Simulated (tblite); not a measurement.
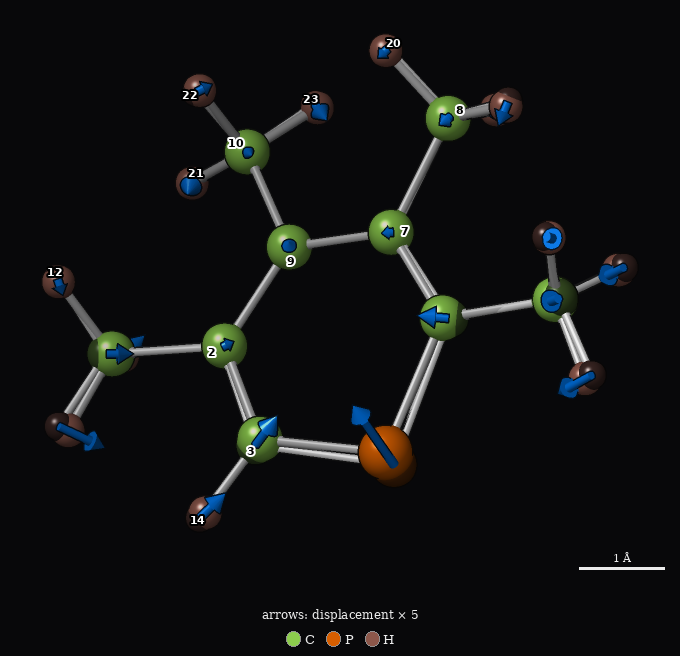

This is a relaxation of C$_{9}$H$_{13}$P. The starting structure is drawn faded, the final one solid; blue arrows show the displacements, magnified 5 times. The two geometries are superimposed by the best rigid fit.

A ball-and-stick model, seen from a free direction.

All numbers below come from tblite 0.8.0, GFN2-xTB geometry optimisation, gas phase. 

> Which element moves most?

Phosphorus: up to 0.23 Å, against 0.14 Å for hydrogen.

> Describe the change and its energy.

The P atom moves most after the best rigid fit: 0.23 Å. By element the largest moves are P 0.23 Å, H 0.14 Å, C 0.11 Å. Near-neighbour distances that change, for instance: C–P 1.847 → 1.743 Å, C–P 1.823 → 1.724 Å, C–C 1.445 → 1.403 Å, C–C 1.425 → 1.391 Å. Bond angles that change, for instance: H–C–H 103.7° → 107.8°, C–C–H 112.5° → 109.6°, C–C–H 120.8° → 118.0°. After 52 geometry steps the energy has fallen by 11.2 kcal/mol.
